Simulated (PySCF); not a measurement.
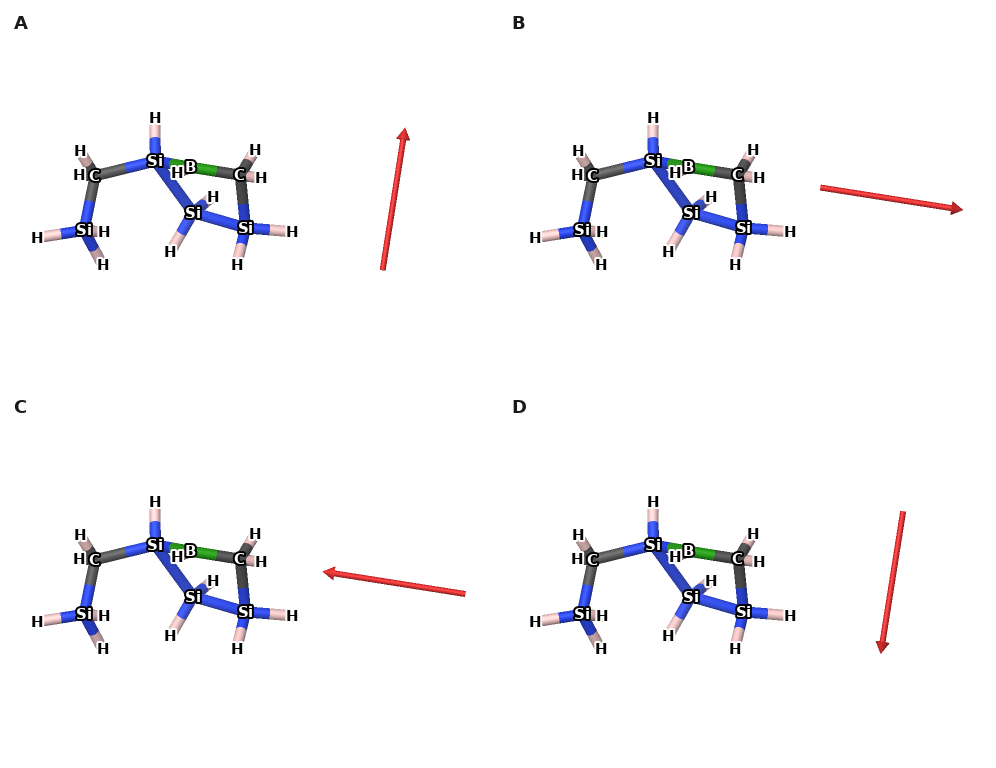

The same molecule four times, each with an arrow. The geometry was computed by an optimisation with GFN2-xTB. No frequency run is at hand to confirm it as a minimum. Level of theory: PBE0/pcSseg-1, gas phase (PySCF 2.14.0).

Which arrow points along the dipole moment, from the negative to the positive end?

A. The dipole moment is 0.89 D.

The geometry is semi-empirical. Around B, Si such bond lengths and angles can be off by a tenth of an ångström or more and by several degrees, and values that hang on the shape move with them.

Cost: the PBE0/pcSseg-1 NMR shielding run behind this (20 atoms in its input) needed 1.9 min (wall time) on one thread of Intel Xeon at 2.5 GHz, with a peak memory of 0.88 GiB. The host was shared with other jobs.
